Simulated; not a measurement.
## Single-point calculation of PaI₂

- system: PaI₂ (Fm-3m, 3 atoms in the cell)
- method: DFT PBEsol, scalar-relativistic, plane waves, PAW, spin-polarised

The structure was built on a prototype by a generator; it need not be a known phase. It belongs to a series of runs on one base structure; here: volume 34.177 Å³/atom. Figures and captions count atoms from 1; the log counts them from 0 in places.

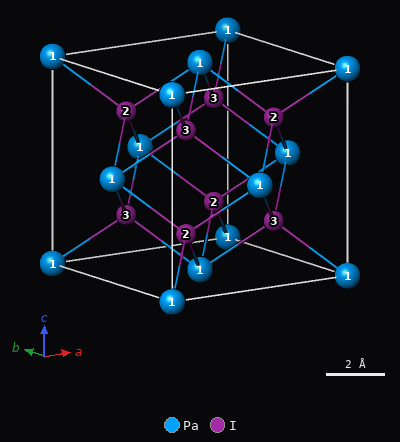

Figure 1. The input geometry (ball-and-stick view of the cell 4 times as large as that of the calculation, set on its symmetry axes, seen at an oblique angle; atoms are numbered from 1 in the order of the input). Near neighbours in the crystal (not all of them lie inside the picture): Pa has 8 I at 3.22 Å; I has 4 Pa at 3.22 Å.

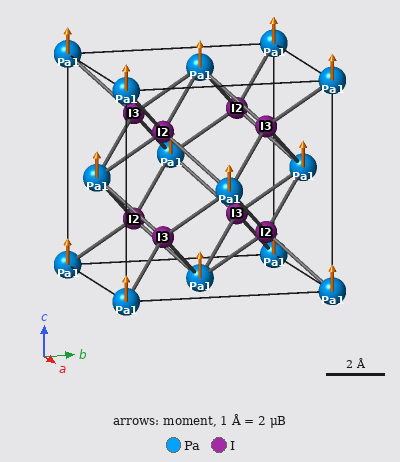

Figure 2. Magnetic moments of the sites as orange arrows (ball-and-stick view of the cell 4 times as large as that of the calculation, set on its symmetry axes, seen slightly off an axis; atoms are numbered from 1 in the order of the input); small moments hardly show. The run is collinear, so the axis drawn is arbitrary. Site moments: Pa1 (1.89 μB). They are counted near the atoms and needn't add up to the moment of the cell.

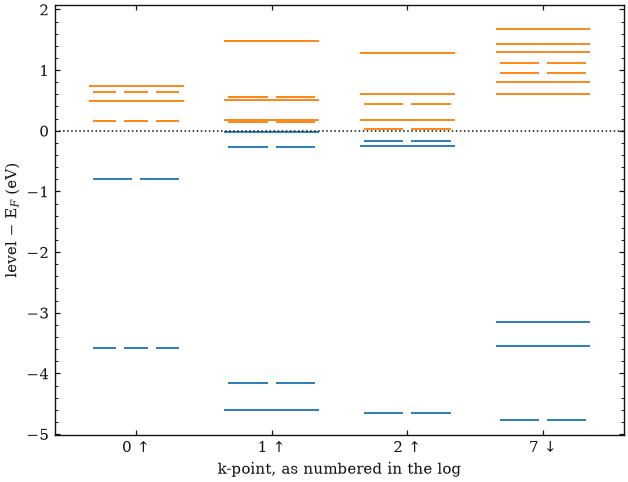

Figure 3. Kohn–Sham levels near the Fermi level (dotted) at the few k-points that the log prints; levels within 0.02 eV of each other stand side by side. The system is metallic on the full mesh.

The input that produced these results follows, with the program's output.

## Input file
```yaml
crystal:
  lattice:
    - [0.0, 3.7148506735, 3.7148506735]
    - [3.7148506735, 0.0, 3.7148506735]
    - [3.7148506735, 3.7148506735, 0.0]
  atoms:
    - { symbol: Pa, position: [0.0, 0.0, 0.0], spin: 2.09 }
    - { symbol: I, position: [0.25, 0.25, 0.25] }
    - { symbol: I, position: [0.75, 0.75, 0.75] }
basis:
  ecutwfc: 420
  ecutrho_ratio: 4
kpoints:
  mp_grid: { grid: [4, 4, 4] }
hamiltonian:
  xc: pbesol
scf:
  occupations: { method: gaussian, width: 0.05 }
output:
  forces: true
  stress: true
  eigenvalues: true
  populations: true
magnetization:
  spin_polarized: true
```

Run as:
```bash
dft run input.yaml --threads 4 --pin off --max-ram 4096MiB --backend cpu --events-out ev --progress --plain --runs-dir out
```

## Log
```
Pa: projections on atomic orbitals take those of the free atom [Xe 4f14 5d10] 5f2 6s2 6p6 6d1 7s2, of charge +0.00 (hamiltonian.pseudopotentials.projection_atoms); the dataset's partial waves leave at most 6.5e-5 of an orbital's norm unspanned inside its sphere
band count auto-derived: 33 (N_el = 47.0; filled up to band 24; 30 by the electrons, moments and atoms)
Engine: dft, aarch64-unknown-linux-gnu
Pseudopotentials: kind: paw
Pseudopotential: Pa, paw, valence charge 13, recommended cutoff 420 eV (normal), Pa.paw
Pseudopotential: I, paw, valence charge 17, recommended cutoff 420 eV (normal), I.paw
Functional definition: PBEsol
  exchange = pbesol_x
  correlation = pbesol_c
Crystal: 3 atoms, lattice volume = 102.531 Å³
Basis set: ecut = 420 eV, 1989 PW (Γ), exchange–correlation on 72×72×72 points (8 copies of the dense FFT grid, shifted against one another)
Bands: 33, of which v1, the nominal top of the filled ones, is band 24 counted from 1 (23 counted from 0)
Symmetry: 48 space group operations
Space group: Fm-3m (ITA 225), of the structure as read, at distance tolerance 4.7e-5 Å
Magnetic group: BNS 225.116 (UNI 1618), of the structure as read, at distance tolerance 4.7e-5 Å
k-points: 8 of 64
Non-local potential: Pa, projectors of the file, l = 0: 3, l = 1: 2, l = 2: 2, l = 3: 3
Non-local potential: I, projectors of the file, l = 0: 2, l = 1: 2, l = 2: 2, l = 3: 2
PAW form: soft (Blöchl's): semilocal exchange-correlation on the pseudo side does not see the compensation charge
PAW frozen core: Pa, regenerated for the run's functional, and the local potential with it (the file was generated under x = pbe(κ = 0.804, μ = 0.2195149727645171), c = pbe(β = 0.06672455060314922))
PAW frozen core: I, regenerated for the run's functional, and the local potential with it (the file was generated under x = pbe(κ = 0.804, μ = 0.2195149727645171), c = pbe(β = 0.06672455060314922))
PAW one-centre angular grid: Pa, 590 points (default); XC on 64 Gauss nodes
PAW one-centre angular grid: I, 590 points (default); XC on 64 Gauss nodes
Initial density: superposition of atomic densities (chi_scale 0.1, normalization cell, long waves kept (reshape's long-wave potential 0.00 eV rms))
Starting moments: Σ|m| = 2.09 μB on 1 of 3 sites
Initial wavefunctions: pseudopotential atomic-orbital guess
Functional: x = pbesol(κ = 0.804, μ = 0.12345679012345678), c = pbesol(β = 0.046)
SCF iter   1: F=—  HF=-28333.751261 eV  |F-HF|=—  |Δ(HF+E_count)|=         —  Δρ=3.40e-2 (↑3.40e-2 ↓2.46e-2)  dr2=1.01e1  dr2_m=6.28e-2  M=2.564 μB ∫|m|=2.695 μB  β_m=0.30  ethr=3.10e-3  ⟨swp⟩=6.1  Hψ=2232  notcnv=0
Mixer restart at iter 1: flushing history
preconditioner: auto → Kerker (q_TF=auto, 2.396 Å⁻¹)  [metal: Δε(μ)=0.015 eV  Ē_g=6.266 eV  σ=0.050 eV  W_gap=0.17  n_scr=26 (ndim 8)  ℏωp=16.0 eV  f_vac=0.049  D(μ)=18.34/eV (n_scr^D=330)]
spin=Collinear: Kerker preconditioning applied to the charge; magnetization (m = ρ↑ − ρ↓) channel mixes plain (no charge-response kernel on spin).
SCF iter   2: F=—  HF=-28332.795651 eV  |F-HF|=—  |Δ(HF+E_count)|=   9.56e-1  Δρ=2.56e-2 (↑2.56e-2 ↓1.60e-2)  dr2=4.98e0  dr2_m=5.29e-2  M=2.834 μB ∫|m|=2.944 μB  β_m=0.63  ethr=3.10e-3  ⟨swp⟩=2.8  Hψ=858  notcnv=0  defer=26
SCF iter   3: F=—  HF=-28332.079564 eV  |F-HF|=—  |Δ(HF+E_count)|=   7.16e-1  Δρ=5.72e-3 (↑3.18e-3 ↓5.72e-3)  dr2=2.09e-1  dr2_m=5.19e-3  M=2.906 μB ∫|m|=3.049 μB  β_m=0.72  ethr=3.10e-3  ⟨swp⟩=3.5  Hψ=1134  notcnv=0  defer=26
SCF iter   4: F=—  HF=-28332.041669 eV  |F-HF|=—  |Δ(HF+E_count)|=   3.79e-2  Δρ=2.16e-3 (↑2.16e-3 ↓2.15e-3)  dr2=1.88e-2  dr2_m=2.20e-3  M=2.906 μB ∫|m|=3.030 μB  β_m=0.86  ethr=4.45e-4  ⟨swp⟩=3.6  Hψ=1030  notcnv=0  defer=28
SCF iter   5: F=—  HF=-28332.042827 eV  |F-HF|=—  |Δ(HF+E_count)|=   1.16e-3  Δρ=1.04e-3 (↑1.04e-3 ↓5.92e-4)  dr2=4.36e-3  dr2_m=2.17e-4  M=2.906 μB ∫|m|=3.018 μB  β_m=0.93  ethr=4.01e-5  ⟨swp⟩=2.3  Hψ=850  notcnv=0  defer=26
SCF iter   6: F=—  HF=-28332.045567 eV  |F-HF|=—  |Δ(HF+E_count)|=   2.74e-3  Δρ=6.33e-4 (↑6.33e-4 ↓3.04e-4)  dr2=1.27e-3  dr2_m=6.46e-5  M=2.906 μB ∫|m|=3.017 μB  β_m=0.96  ethr=9.29e-6  ⟨swp⟩=2.7  Hψ=1001  notcnv=0  defer=26
SCF iter   7: F=—  HF=-28332.047136 eV  |F-HF|=—  |Δ(HF+E_count)|=   1.57e-3  Δρ=3.15e-4 (↑3.15e-4 ↓1.72e-4)  dr2=2.09e-4  dr2_m=2.63e-5  M=2.906 μB ∫|m|=3.020 μB  β_m=0.98  ethr=2.70e-6  ⟨swp⟩=2.0  Hψ=860  notcnv=0  defer=26
SCF iter   8: F=—  HF=-28332.047372 eV  |F-HF|=—  |Δ(HF+E_count)|=   2.36e-4  Δρ=1.21e-4 (↑1.21e-4 ↓7.10e-5)  dr2=1.84e-5  dr2_m=4.34e-6  M=2.906 μB ∫|m|=3.019 μB  β_m=0.99  ethr=4.45e-7  ⟨swp⟩=2.2  Hψ=772  notcnv=0  defer=24
SCF iter   9: F=—  HF=-28332.047413 eV  |F-HF|=—  |Δ(HF+E_count)|=   4.11e-5  Δρ=1.69e-5 (↑1.69e-5 ↓1.47e-5)  dr2=6.51e-7  dr2_m=8.13e-8  M=2.906 μB ∫|m|=3.019 μB  β_m=1.00  ethr=3.92e-8  ⟨swp⟩=2.1  Hψ=754  notcnv=0  defer=24
SCF iter  10: F=—  HF=-28332.047413 eV  |F-HF|=—  |Δ(HF+E_count)|=   7.32e-7  Δρ=6.27e-6 (↑6.27e-6 ↓2.89e-6)  dr2=7.69e-8  dr2_m=6.67e-9  M=2.906 μB ∫|m|=3.019 μB  β_m=1.00  ethr=1.38e-9  ⟨swp⟩=2.1  Hψ=919  notcnv=0  defer=24
SCF iter  11: F=—  HF=-28332.047414 eV  |F-HF|=—  |Δ(HF+E_count)|=   2.09e-7  Δρ=2.09e-6 (↑2.09e-6 ↓7.74e-7)  dr2=9.18e-9  dr2_m=7.62e-10  M=2.906 μB ∫|m|=3.019 μB  β_m=1.00  ethr=1.64e-10  ⟨swp⟩=2.2  Hψ=754  notcnv=0  defer=24
iter 12 did not close the SCF: its close was put off for a magnetic moment that had not settled (scf_convergence_deferred on its scf_iter line)
SCF iter  12: F=-28332.047414 eV  HF=-28332.047414 eV  |F-HF|=4.69e-8  |Δ(HF+E_count)|=   2.62e-8  Δρ=6.23e-6 (↑6.23e-6 ↓3.14e-7)  dr2=6.17e-8  dr2_m=8.47e-9  M=2.906 μB ∫|m|=3.019 μB  β_m=1.00  ethr=1.95e-11  ⟨swp⟩=10.5  Hψ=2411  notcnv=0
SCF iter  13: F=-28332.047414 eV  HF=-28332.047414 eV  |F-HF|=2.22e-10  |Δ(HF+E_count)|=   5.69e-9  Δρ=7.15e-7 (↑7.15e-7 ↓1.46e-7)  dr2=9.06e-10  dr2_m=1.04e-10  M=2.906 μB ∫|m|=3.019 μB  ethr=1.95e-11  ⟨swp⟩=1.8  Hψ=1395  notcnv=0
SCF 1 converged in 13 iterations: F = -28332.047414 eV  dr2 = 9.06e-10
  greatest PAW one-centre occupation: 0.999 electrons in one spin orbital (limit 2), on the I atom at site 2 (counted from 0), in its partial waves of l = 2
Symmetry: 12 space group operations
k-points: 13 of 64
Initial density: read from a saved state, or passed on in memory by an earlier SCF of this step, an earlier step, the calling program or the single point that the run made first
Starting moments: Σ|m| = 2.09 μB on 1 of 3 sites; this step starts from the density that it was given
Initial wavefunctions: those read from a saved state, or passed on in memory by an earlier step or the calling program
iter 1 solved again at ethr=1.92e-12 eV; its pass at ethr=2.13e-6 eV (dr2=9.03e-10 eV) is discarded
SCF iter   1: F=—  HF=-28332.047414 eV  |F-HF|=—  |Δ(HF+E_count)|=         —  Δρ=7.14e-7 (↑7.14e-7 ↓1.46e-7)  dr2=9.03e-10  dr2_m=1.04e-10  M=2.906 μB ∫|m|=3.019 μB  ethr=1.92e-12  ⟨swp⟩=1.0  Hψ=4623  notcnv=0
preconditioner: auto → Kerker (q_TF=auto, 2.396 Å⁻¹)  [metal: Δε(μ)=0.020 eV  Ē_g=7.333 eV  σ=0.050 eV  W_gap=0.22  n_scr=26 (ndim 8)  ℏωp=16.0 eV  f_vac=0.059  D(μ)=14.45/eV (n_scr^D=228)]
spin=Collinear: Kerker preconditioning applied to the charge; magnetization (m = ρ↑ − ρ↓) channel mixes plain (no charge-response kernel on spin).
SCF iter   2: F=—  HF=-28332.047749 eV  |F-HF|=—  |Δ(HF+E_count)|=   3.36e-4  Δρ=7.11e-4 (↑7.11e-4 ↓8.24e-5)  dr2=8.55e-4  dr2_m=1.12e-4  M=2.906 μB ∫|m|=3.020 μB  ethr=2.13e-6  ⟨swp⟩=1.0  Hψ=3383  notcnv=0
SCF iter   3: F=—  HF=-28332.047674 eV  |F-HF|=—  |Δ(HF+E_count)|=   7.59e-5  Δρ=4.67e-5 (↑4.67e-5 ↓3.14e-5)  dr2=9.73e-6  dr2_m=3.17e-7  M=2.906 μB ∫|m|=3.018 μB  ethr=2.13e-6  ⟨swp⟩=1.0  Hψ=1822  notcnv=0
SCF iter   4: F=—  HF=-28332.047677 eV  |F-HF|=—  |Δ(HF+E_count)|=   3.06e-6  Δρ=5.65e-6 (↑5.65e-6 ↓2.12e-6)  dr2=4.97e-8  dr2_m=6.10e-9  M=2.906 μB ∫|m|=3.018 μB  ethr=2.13e-10  ⟨swp⟩=3.0  Hψ=2600  notcnv=0
SCF iter   5: F=-28332.047677 eV  HF=-28332.047677 eV  |F-HF|=2.93e-9  |Δ(HF+E_count)|=   1.13e-7  Δρ=1.10e-6 (↑1.10e-6 ↓5.23e-7)  dr2=3.63e-9  dr2_m=2.46e-10  M=2.906 μB ∫|m|=3.018 μB  ethr=1.59e-10  ⟨swp⟩=1.0  Hψ=2183  notcnv=0
SCF iter   6: F=-28332.047677 eV  HF=-28332.047677 eV  |F-HF|=2.95e-9  |Δ(HF+E_count)|=  2.91e-11  Δρ=1.10e-6 (↑1.10e-6 ↓5.21e-7)  dr2=3.63e-9  dr2_m=2.45e-10  M=2.906 μB ∫|m|=3.018 μB  ethr=7.72e-12  ⟨swp⟩=1.5  Hψ=2687  notcnv=0
SCF 2 converged in 6 iterations: F = -28332.047677 eV  dr2 = 3.63e-9
an SCF along what the orbitals of the run's state read of its open shells (or to have them read: on a GPU, or by another smearing), with 36 of the crystal's symmetry operations given up (13 k-points in place of 8), reached no lower state that the run goes on to. This is no proof of a minimum
SCF converged after 13 iterations
Magnetization: 2.9062 μB (24.9531 up, 22.0469 down)
Absolute magnetization: 3.0233 μB (∫|ρ↑−ρ↓|, with the PAW one-centre terms)
Spin contamination: 0.0103 ħ² per cell (⟨S²⟩ above its minimum at these occupations)
Per-site moments (μB) at R_I (Å): [(1.8889501663398005, 1.3270764599881515), (0.022201833288394816, 1.3270764599881517), (0.022201833288394552, 1.3270764599881515)]
Free energy (F): -28332.047414 eV
Harris-Foulkes:  -28332.047414 eV  (|F-HF|=2.22e-10)
Internal energy: -28332.029352 eV  (E = F + TS)
E sigma→0 (E₀):  -28332.038383 eV
Entropy (-TS):   -0.018062 eV (-6.021 meV/atom)
Fermi energy:    11.867941 eV
--- Per-component energies (eV) ---
  E_band       = -701.614611
  E_kinetic    = 626.742055
  E_local      = -4272.518372  (includes V_loc(G=0)·N_el)
  E_nonlocal   = 29.789054
  E_hartree    = 2147.162829
  E_xc         = -483.903671
  E_vxc        = -430.306551  (∫ρ·V_xc dr)
  E_paw        = -21764.004605  (= ΣΔE_a)
  E_vpaw       = -949.647459  (= ΣTr[D̂ρ^β])
  E_aug_tail   = 0.000029  (compensation charges beyond the density's cutoff)
  E_ewald      = -4616.278717
  E_core_change = 0.982047  (= ΣΔE_core)
  E_smearing   = -0.018062  (= −TS)
  E_closure    = -0.000000  (closes the sum)
  Σ components = -28332.047414   (vs F -28332.047414, Δ=0.00e0)
--- Forces (eV/Å), atoms counted from 1 ---
  atom   1  Pa    -0.00000000     0.00000000    -0.00000000
  atom   2  I     -0.00000000     0.00000000    -0.00000000
  atom   3  I     -0.00000000    -0.00000000     0.00000000
  max |Σ_I F_I| component: 2.31e-18 eV/Å
--- Stress (GPa, compression-positive) ---
        0.029564       0.000000       0.000000
        0.000000       0.029564       0.000000
        0.000000       0.000000       0.029564
  P = ⅓ Tr σ = 0.0296 GPa (0.296 kbar)
--- Band table (eV; the first three rows and the last of 16) ---
  k-point 0 ↑: bands = ["-35.1081", "-35.1081", "-35.1081", "-35.1070", "-35.1070", "-35.1062", "-35.1062", "-35.1062", "-35.1004", "-35.1004", "-30.9898", "-7.7781", "-7.7781", "-7.7781", "-3.7943", "-2.1822", "5.3289", "5.3289", "5.3289", "8.2923", "8.2923", "8.2923", "11.0800", "11.0800", "12.0345", "12.0345", "12.0345", "12.3509", "12.5061", "12.5061", "12.5061", "12.6110", "14.9640"]
  k-point 1 ↑: bands = ["-35.1080", "-35.1079", "-35.1079", "-35.1065", "-35.1064", "-35.1064", "-35.1060", "-35.1060", "-35.1014", "-35.1014", "-30.9888", "-7.9029", "-7.7882", "-7.7882", "-3.4078", "-2.4205", "5.6400", "5.6400", "6.0729", "7.2657", "7.7154", "7.7154", "11.6019", "11.6019", "11.8528", "12.0044", "12.0044", "12.0410", "12.3716", "12.4277", "12.4277", "13.3470", "14.3949"]
  k-point 2 ↑: bands = ["-35.1077", "-35.1072", "-35.1072", "-35.1071", "-35.1071", "-35.1070", "-35.1037", "-35.1037", "-35.1037", "-35.1037", "-30.9877", "-8.0128", "-7.7982", "-7.7982", "-3.0879", "-2.5409", "6.0582", "6.0582", "6.3453", "6.8331", "7.2103", "7.2103", "11.6113", "11.7047", "11.7047", "11.8973", "11.8973", "12.0475", "12.3161", "12.3161", "12.4762", "13.1540", "15.4308"]
  k-point 7 ↓: bands = ["-35.1127", "-35.1122", "-35.1117", "-35.1117", "-35.1115", "-35.1115", "-35.1112", "-35.1111", "-35.1078", "-35.1078", "-30.0052", "-6.9952", "-6.9952", "-6.8435", "-2.6291", "-2.6291", "5.1123", "5.7357", "7.0924", "7.0924", "8.3146", "8.7088", "12.4733", "12.6654", "12.8236", "12.8236", "12.9867", "12.9867", "13.1595", "13.3022", "13.5486", "13.9853", "13.9853"]
--- Löwdin populations: 3 sites ---
  site symbol       q [e]    m [muB]
     0     Pa     13.4423     2.9257
     1      I     16.6921    -0.0660
     2      I     16.6921    -0.0660
  spilling = 0.003692 (of n_electrons = 47.000000)
```

## File populations.tsv
```
# site	symbol	l	j	q_up	q_dn
# orbitals = lowdin
# n_electrons = 47.000000
# spilling = 0.003692
# projection_atom_Pa: [Xe 4f14 5d10] 5f2 6s2 6p6 6d1 7s2
0	Pa	0_6S	-	0.989967	0.989770
0	Pa	0_7S	-	0.345625	0.237138
0	Pa	1_6P	-	2.993367	2.993878
0	Pa	2_6D	-	1.991392	0.864569
0	Pa	3_5F	-	1.863617	0.172954
1	I	0_5S	-	0.898469	0.900206
1	I	1_5P	-	2.415378	2.480127
1	I	2_4D	-	4.999221	4.998705
2	I	0_5S	-	0.898469	0.900206
2	I	1_5P	-	2.415378	2.480127
2	I	2_4D	-	4.999221	4.998705
```

## Summary

```json
{"quantity": "outcome", "value": "converged"}
{"quantity": "space group (tolerance 0.01 Å)", "value": "Fm-3m (225)"}
{"quantity": "electrons treated", "value": "47"}
{"quantity": "free energy", "value": "−28332.0474 eV"}
{"quantity": "Fermi energy", "value": "11.868 eV"}
{"quantity": "gap on the k-point mesh", "value": "none (metallic)"}
{"quantity": "net moment of the cell", "value": "2.91 μB"}
{"quantity": "integrated absolute moment", "value": "3.02 μB"}
{"quantity": "pressure", "value": "0.03 GPa"}
{"quantity": "largest force (length of the vector)", "value": "under 0.001 eV/Å"}
{"quantity": "hardware", "value": "4 threads of Arm Neoverse V1, 24 GiB of memory available, shared host"}
{"quantity": "wall time", "value": "10 s (CPU time 37 s)"}
{"quantity": "peak memory", "value": "0.58 GiB"}
```

## Remarks

Spin–orbit coupling is left out, which matters for Pa.
